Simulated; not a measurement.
# Vibrational modes of CdBr₂

CdBr₂ (space group Fm3̄m, No. 225); a = 7.010 Å. Drawn is one of the zone-centre modes. The arrows give direction and relative size of each atom's displacement. Modes computed with PBE by linear response, at the computed lattice constants.

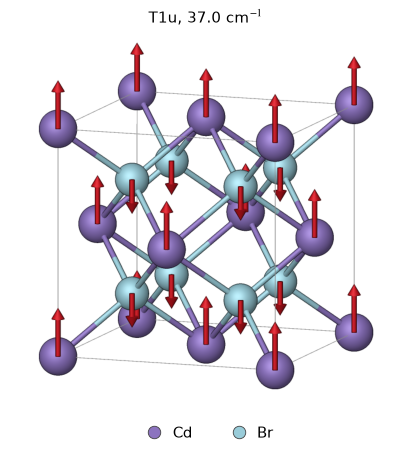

The T1u mode at 37.0 cm⁻¹ is threefold, so the motion can also point elsewhere; in it Cd has 59 % of the kinetic energy. It absorbs infrared light. The electric field that a polar vibration sets up near the zone centre splits off a longitudinal mode at a higher frequency, which isn't drawn here.

This is a hypothetical crystal: its structure was drawn up for calculations, not measured.

Measured cost: 2.3 min on 2 threads of Arm Neoverse V1, shared host (DFPT phonons, PBE, CdBr2, 3 atoms, k-mesh 10×10×10, cutoff 420 eV).
